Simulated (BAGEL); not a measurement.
# GeH2ClF (SMILES [F][GeH2][Cl]): a chain of runs

We compute a series of 15 runs (B3LYP/def2-SV(P), RI-MP2/def2-SV(P)) of ClFGeH2. 

The calculation is run with BAGEL 1.2.2.

1 further run of the same task is left out (set aside as unsound or not needed).

## Step 1: Starting point

The species is GeH2ClF (5 atoms), meant as a singlet with charge 0. SMILES: `[F][GeH2][Cl]`. One bond was lengthened or shortened from a relaxed shape.

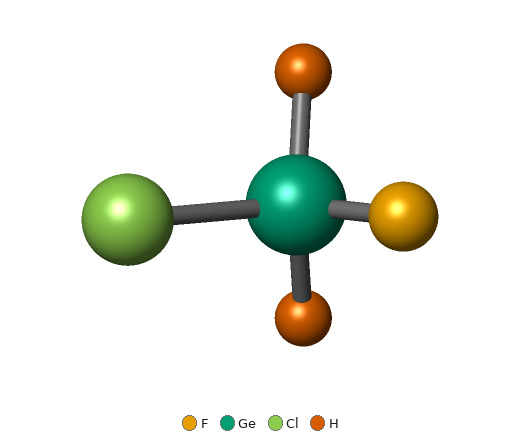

Viewed from a chosen angle; fluorine amber, germanium teal, chlorine green, hydrogen orange.

## Step 2: The energy at B3LYP/def2-SV(P) (density fitting with svp-jkfit) (run 1)

Contents of input.json:

```json
{ "bagel": [

{
  "title": "molecule",
  "basis": "def2-sv_p_.json",
  "df_basis": "svp-jkfit",
  "geometry": [
    { "atom": "F", "xyz": [    -0.34907588,    -0.84128528,     2.53888673 ] },
    { "atom": "Ge", "xyz": [     0.26437268,    -0.16856357,    -0.08598254 ] },
    { "atom": "Cl", "xyz": [    -2.62728623,     2.35252005,    -1.32072959 ] },
    { "atom": "H", "xyz": [     0.12774549,    -2.59931828,    -1.63914844 ] },
    { "atom": "H", "xyz": [     2.78677912,     1.23625883,    -0.03458199 ] }
  ]
},

{ "title": "ks", "xc_func": "b3lyp" },

{ "title": "print", "file": "orbitals.molden", "orbitals": true }

]}
```

The basis set def2-SV(P) is read from a file made from the Basis Set Exchange's data (not shown).

Command:

```sh
BAGEL_NUM_THREADS=1 BAGEL input.json > input.out
```

The program printed:

```text
* using 1 threads per process

  ===============================================================
  ===============================================================

  *** Geometry ***

  { "atom" : "F", "xyz" : [     -0.349076,     -0.841285,      2.538887 ] },
  { "atom" : "Ge", "xyz" : [      0.264373,     -0.168564,     -0.085983 ] },
  { "atom" : "Cl", "xyz" : [     -2.627286,      2.352520,     -1.320730 ] },
  { "atom" : "H", "xyz" : [      0.127745,     -2.599318,     -1.639148 ] },
  { "atom" : "H", "xyz" : [      2.786779,      1.236259,     -0.034582 ] },

  Number of auxiliary basis functions:      507

  Since a DF basis is specified, we compute 2- and 3-index integrals:
    o Being stored without compression. Storage requirement is 0.019 GB

  Number of basis functions:       68
  Number of electrons      :       60

    * METHOD: MOLECULE                             0.37

  *** Kohn-Sham DFT ***

    * Removing 7925 points whose weight is below 1.00e-10
    * Grid points: 66605

  === Nuclear Repulsion ===
   298.7499169187

       - DIIS with orbital gradients will be used.

  === KS iteration (b3lyp / def2-sv_p_.json) ===
      0      -2570.08270808          0.16357293           0.37
      1      -2347.39230654          0.26648405           0.36
      2      -2451.06345411          0.17140255           0.36
      3      -2618.43938829          0.11988015           0.35
      4      -2607.35050669          0.33650829           0.35
      5      -2621.76303380          0.28941476           0.35
      6      -2603.11230921          0.35052884           0.35
      7      -2617.61750326          0.31632686           0.35
      8      -2614.58310951          0.15101213           0.35
      9      -2623.12612077          0.11869604           0.35
     10      -2637.43690795          0.02766710           0.35
     11      -2637.52507828          0.02267269           0.35
     12      -2637.81555825          0.00299871           0.35
     13      -2637.81840437          0.00138299           0.35
     14      -2637.81919129          0.00026523           0.35
     15      -2637.81921100          0.00005636           0.36
     16      -2637.81921189          0.00001260           0.35
     17      -2637.81921197          0.00000365           0.35
     18      -2637.81921198          0.00000067           0.35
     19      -2637.81921198          0.00000016           0.35
     20      -2637.81921198          0.00000006           0.35
     21      -2637.81921198          0.00000002           0.35
     22      -2637.81921198          0.00000001           0.35
    * SCF iteration converged.

    * Permanent dipole moment:
           (   -0.554984,     0.333268,     0.122921) a.u.

    * METHOD: KS                                   8.49

    * METHOD: PRINT                                0.02

  ===============================================================
```

It took 9.3 s on 1 thread of Arm Neoverse N1, shared host; peak memory 0.27 GiB.

## Step 3: Bond 2-1 at 1.730 A: a single-point energy at RI-MP2/def2-SV(P) (density fitting with svp-jkfit) (run 2)

Contents of mp2.json:

```json
{ "bagel": [

{
  "title": "molecule",
  "basis": "def2-sv_p_.json",
  "df_basis": "svp-jkfit",
  "angstrom": false,
  "geometry": [
    { "atom": "F", "xyz": [    -0.45731372,    -0.95997898,     3.00201514 ] },
    { "atom": "Ge", "xyz": [     0.26437268,    -0.16856357,    -0.08598254 ] },
    { "atom": "Cl", "xyz": [    -2.62728623,     2.35252005,    -1.32072959 ] },
    { "atom": "H", "xyz": [     0.12774549,    -2.59931828,    -1.63914844 ] },
    { "atom": "H", "xyz": [     2.78677912,     1.23625883,    -0.03458199 ] }
  ]
},

{
  "title": "hf"
},

{
  "title": "mp2",
  "ncore": 15
}

]}
```

The basis set def2-SV(P) is read from a file made from the Basis Set Exchange's data (not shown).

Command:

```sh
BAGEL_NUM_THREADS=1 BAGEL mp2.json > mp2.out
```

The program printed:

```text
* using 1 threads per process

  ===============================================================
  ===============================================================

  *** Geometry ***

  { "atom" : "F", "xyz" : [     -0.457314,     -0.959979,      3.002015 ] },
  { "atom" : "Ge", "xyz" : [      0.264373,     -0.168564,     -0.085983 ] },
  { "atom" : "Cl", "xyz" : [     -2.627286,      2.352520,     -1.320730 ] },
  { "atom" : "H", "xyz" : [      0.127745,     -2.599318,     -1.639148 ] },
  { "atom" : "H", "xyz" : [      2.786779,      1.236259,     -0.034582 ] },

  Number of auxiliary basis functions:      507

  Since a DF basis is specified, we compute 2- and 3-index integrals:
    o Being stored without compression. Storage requirement is 0.019 GB

  Number of basis functions:       68
  Number of electrons      :       60

    * METHOD: MOLECULE                             0.37

  *** RHF ***

  === Nuclear Repulsion ===
   281.1827351378

      * DIIS with orbital gradients will be used.

  === RHF iteration (def2-sv_p_.json) ===
      0      -2634.90885285          0.01834409           0.11
      1      -2634.99214993          0.01284056           0.10
      2      -2635.04836569          0.00098738           0.10
      3      -2635.04901378          0.00029020           0.10
      4      -2635.04906553          0.00006159           0.10
      5      -2635.04906935          0.00001948           0.10
      6      -2635.04906965          0.00000840           0.10
      7      -2635.04906970          0.00000160           0.10
      8      -2635.04906970          0.00000060           0.10
      9      -2635.04906970          0.00000012           0.10
     10      -2635.04906970          0.00000003           0.10
     11      -2635.04906970          0.00000001           0.10
     12      -2635.04906970          0.00000000           0.10
    * SCF iteration converged.

    * Permanent dipole moment:
           (   -0.737938,     0.230566,     0.671609) a.u.

    * METHOD: HF                                   1.60

  *** RHF ***

  === Nuclear Repulsion ===
   281.1827351378

      * DIIS with orbital gradients will be used.

  === RHF iteration (def2-sv_p_.json) ===
      0      -2635.04906970          0.00000000           0.10
    * SCF iteration converged.

    * Permanent dipole moment:
           (   -0.737938,     0.230566,     0.671609) a.u.

  === DF-MP2 calculation ===

    * freezing 15 orbitals
    * 3-index integral transformation done
    * assembly done

      MP2 correlation energy:   -0.5319535110      0.04

      MP2 total energy:       -2635.5810232127

    * METHOD: MP2                                  0.25

  ===============================================================
```

Run time: 2.4 s. Hardware: 1 thread of Arm Neoverse N1, shared host; peak memory 0.15 GiB.

Runs 3 to 12 aren't shown in full; the table further down has their settings and results.

## Step 4: Bond 2-1 at 3.978 A: a single-point energy at B3LYP/def2-SV(P) (density fitting with svp-jkfit) (run 13)

Contents of input.json:

```json
{ "bagel" : [

{
  "title" : "molecule",
  "basis" : "def2-sv_p_.json",
  "df_basis" : "svp-jkfit",
  "angstrom" : false,
  "geometry" : [
    { "atom" : "F", "xyz" : [    -1.39551172,    -1.98883092,     7.01644728 ] },
    { "atom" : "Ge", "xyz" : [     0.26437268,    -0.16856357,    -0.08598254 ] },
    { "atom" : "Cl", "xyz" : [    -2.62728623,     2.35252005,    -1.32072959 ] },
    { "atom" : "H", "xyz" : [     0.12774549,    -2.59931828,    -1.63914844 ] },
    { "atom" : "H", "xyz" : [     2.78677912,     1.23625883,    -0.03458199 ] }
  ]
},

{ "title" : "ks", "xc_func" : "b3lyp" },

{ "title" : "print", "file" : "orbitals.molden", "orbitals" : true }

]}
```

The basis set def2-SV(P) is read from a file made from the Basis Set Exchange's data (not shown).

Command:

```sh
BAGEL_NUM_THREADS=1 BAGEL input.json > input.out
```

The program printed:

```text
* using 1 threads per process

  ===============================================================
  ===============================================================

  *** Geometry ***

  { "atom" : "F", "xyz" : [     -1.395512,     -1.988831,      7.016447 ] },
  { "atom" : "Ge", "xyz" : [      0.264373,     -0.168564,     -0.085983 ] },
  { "atom" : "Cl", "xyz" : [     -2.627286,      2.352520,     -1.320730 ] },
  { "atom" : "H", "xyz" : [      0.127745,     -2.599318,     -1.639148 ] },
  { "atom" : "H", "xyz" : [      2.786779,      1.236259,     -0.034582 ] },

  Number of auxiliary basis functions:      507

  Since a DF basis is specified, we compute 2- and 3-index integrals:
    o Being stored without compression. Storage requirement is 0.019 GB

  Number of basis functions:       68
  Number of electrons      :       60

    * METHOD: MOLECULE                             0.34

  *** Kohn-Sham DFT ***

    * Removing 6224 points whose weight is below 1.00e-10
    * Grid points: 68306

  === Nuclear Repulsion ===
   219.8308207968

       - DIIS with orbital gradients will be used.

  === KS iteration (b3lyp / def2-sv_p_.json) ===
      0      -2545.43025106          0.12348380           0.38
      1      -2223.29213192          0.17577543           0.36
      2      -2542.20348126          0.10079304           0.36
      3      -2623.80081081          0.08930939           0.36
      4      -2579.38880163          0.25929412           0.36
      5      -2622.88944059          0.23476251           0.36
      6      -2594.33544953          0.29555704           0.36
      7      -2533.95169053          0.18776760           0.36
      8      -2585.08738390          0.12842814           0.36
      9      -2623.67751500          0.11836679           0.36
     10      -2637.01317849          0.04282847           0.36
     11      -2624.22121957          0.04501485           0.36
     12      -2636.36718361          0.04487733           0.36
     13      -2635.84832792          0.05654966           0.36
     14      -2636.89566881          0.03533442           0.36
     15      -2636.80561454          0.01931006           0.36
[... 29 lines of this table left out ...]
     45      -2637.66779137          0.00002072           0.36
     46      -2637.66779240          0.00001717           0.36
     47      -2637.66779264          0.00000164           0.36
     48      -2637.66779265          0.00000096           0.36
     49      -2637.66779265          0.00000033           0.36
     50      -2637.66779265          0.00000011           0.36
     51      -2637.66779265          0.00000005           0.36
     52      -2637.66779265          0.00000001           0.36
    * SCF iteration converged.

    * Permanent dipole moment:
           (   -0.940390,    -0.497098,     2.746781) a.u.

    * METHOD: KS                                  19.49

    * METHOD: PRINT                                0.02

  ===============================================================
```

It took 20 s on 1 thread of Arm Neoverse N1, shared host; peak memory 0.28 GiB.

Run 14 isn't shown in full; the table further down has it.

## Step 5: Bond 2-1 at 4.843 A: the energy at B3LYP/def2-SV(P) (density fitting with svp-jkfit) (run 15)

Contents of dft.json:

```json
{ "bagel": [

{
  "title": "molecule",
  "basis": "def2-sv_p_.json",
  "df_basis": "svp-jkfit",
  "angstrom": "false",
  "geometry": [
    { "atom": "F", "xyz": [    -1.75635492,    -2.38453768,     8.56044612 ] },
    { "atom": "Ge", "xyz": [     0.26437268,    -0.16856357,    -0.08598254 ] },
    { "atom": "Cl", "xyz": [    -2.62728623,     2.35252005,    -1.32072959 ] },
    { "atom": "H", "xyz": [     0.12774549,    -2.59931828,    -1.63914844 ] },
    { "atom": "H", "xyz": [     2.78677912,     1.23625883,    -0.03458199 ] }
  ]
},

{ "title": "ks", "xc_func": "b3lyp" },

{ "title": "print", "file": "orbitals.molden", "orbitals": "true" }

]}
```

The basis set def2-SV(P) is read from a file made from the Basis Set Exchange's data (not shown).

Command:

```sh
BAGEL_NUM_THREADS=1 BAGEL dft.json > dft.out
```

The program printed:

```text
* using 1 threads per process

  ===============================================================
  ===============================================================

  *** Geometry ***

  { "atom" : "F", "xyz" : [     -1.756355,     -2.384538,      8.560446 ] },
  { "atom" : "Ge", "xyz" : [      0.264373,     -0.168564,     -0.085983 ] },
  { "atom" : "Cl", "xyz" : [     -2.627286,      2.352520,     -1.320730 ] },
  { "atom" : "H", "xyz" : [      0.127745,     -2.599318,     -1.639148 ] },
  { "atom" : "H", "xyz" : [      2.786779,      1.236259,     -0.034582 ] },

  Number of auxiliary basis functions:      507

  Since a DF basis is specified, we compute 2- and 3-index integrals:
    o Being stored without compression. Storage requirement is 0.019 GB

  Number of basis functions:       68
  Number of electrons      :       60

    * METHOD: MOLECULE                             0.34

  *** Kohn-Sham DFT ***

    * Removing 5975 points whose weight is below 1.00e-10
    * Grid points: 68555

  === Nuclear Repulsion ===
   210.4610810358

       - DIIS with orbital gradients will be used.

  === KS iteration (b3lyp / def2-sv_p_.json) ===
      0      -2543.85100979          0.12359328           0.38
      1      -2213.78198238          0.17615985           0.36
      2      -2540.46555706          0.10119731           0.36
      3      -2623.76338107          0.08951643           0.36
      4      -2580.94000508          0.26242901           0.37
      5      -2626.99501805          0.21481233           0.36
      6      -2597.36715844          0.30383782           0.37
      7      -2530.93026950          0.18252322           0.36
      8      -2583.38629604          0.12996236           0.36
      9      -2624.50087260          0.12225760           0.36
     10      -2636.91410371          0.04602335           0.36
     11      -2623.72629327          0.04396142           0.36
     12      -2635.97533784          0.05030579           0.36
     13      -2629.08787262          0.08156320           0.36
     14      -2636.19130988          0.05173963           0.36
     15      -2636.44528487          0.04309932           0.36
[... 76 lines of this table left out ...]
     92      -2637.48258230          0.01010645           0.36
     93      -2637.48066512          0.01016184           0.36
     94      -2637.53230343          0.00977558           0.36
     95      -2637.48632596          0.01063132           0.36
     96      -2637.48892551          0.01056673           0.36
     97      -2624.46656728          0.03639447           0.36
     98      -2636.81644319          0.01865552           0.36
     99      -2637.45766193          0.01176162           0.36
    * Max iteration reached in SCF.

    * Permanent dipole moment:
           (   -2.152139,    -1.865837,     8.032665) a.u.

    * METHOD: KS                                  36.34

    * METHOD: PRINT                                0.02

  ===============================================================
```

Wall time 37 s (1 thread of Arm Neoverse N1, shared host); peak memory 0.28 GiB.

The iterations ended before the threshold was met.

## Step 6: All runs side by side

| run | level | frozen core orbitals | partner | energy (Eh) | wall time |
| --- | --- | --- | --- | --- | --- |
| 1 | B3LYP/def2-SV(P) (density fitting with svp-jkfit) | – | bond 2-1 at 1.470 A | -2637.819212 | 9.3 s |
| 2 | RI-MP2/def2-SV(P) (density fitting with svp-jkfit) | 15 | bond 2-1 at 1.730 A | -2635.581023 | 2.4 s |
| 3 | B3LYP/def2-SV(P) (density fitting with svp-jkfit) | – | bond 2-1 at 1.730 A | -2637.885515 | 8.7 s |
| 4 | RI-MP2/def2-SV(P) (density fitting with svp-jkfit) | 15 | bond 2-1 at 1.989 A | -2635.557437 | 2.4 s |
| 5 | B3LYP/def2-SV(P) (density fitting with svp-jkfit) | – | bond 2-1 at 1.989 A | -2637.864160 | 14 s |
| 6 | RI-MP2/def2-SV(P) (density fitting with svp-jkfit) | 15 | bond 2-1 at 2.335 A | -2635.498497 | 2.7 s |
| 7 | B3LYP/def2-SV(P) (density fitting with svp-jkfit) | – | bond 2-1 at 2.335 A | -2637.809998 | 9.9 s |
| 8 | RI-MP2/def2-SV(P) (density fitting with svp-jkfit) | 15 | bond 2-1 at 2.767 A | -2635.432605 | 2.8 s |
| 9 | B3LYP/def2-SV(P) (density fitting with svp-jkfit) | – | bond 2-1 at 2.767 A | -2637.751227 | 10 s |
| 10 | RI-MP2/def2-SV(P) (density fitting with svp-jkfit) | 15 | bond 2-1 at 3.286 A | -2635.376735 | 2.9 s |
| 11 | B3LYP/def2-SV(P) (density fitting with svp-jkfit) | – | bond 2-1 at 3.286 A | -2637.703601 | 14 s |
| 12 | RI-MP2/def2-SV(P) (density fitting with svp-jkfit) | 15 | bond 2-1 at 3.978 A | -2635.335643 | 3.6 s |
| 13 | B3LYP/def2-SV(P) (density fitting with svp-jkfit) | – | bond 2-1 at 3.978 A | -2637.667793 | 20 s |
| 14 | RI-MP2/def2-SV(P) (density fitting with svp-jkfit) | 15 | bond 2-1 at 4.843 A | -2635.325089 | 2.9 s |
| 15 | B3LYP/def2-SV(P) (density fitting with svp-jkfit) | – | bond 2-1 at 4.843 A | not converged | 37 s |

## Step 7: Summary of results

| quantity | value |
| --- | --- |
| bond 2-1 at 4.843 A, run 14: total energy | -2635.32509 Eh |
| bond 2-1 at 4.843 A, run 14: correlation energy (15 core orbitals frozen) | -598.1 mEh |

In runs 10, 11, 12, 13, 14 a closed-shell determinant meets a far-stretched bond, which it describes badly. All runs together took 2.4 min, the longest 37 s. 1 of the 15 runs did not end normally.
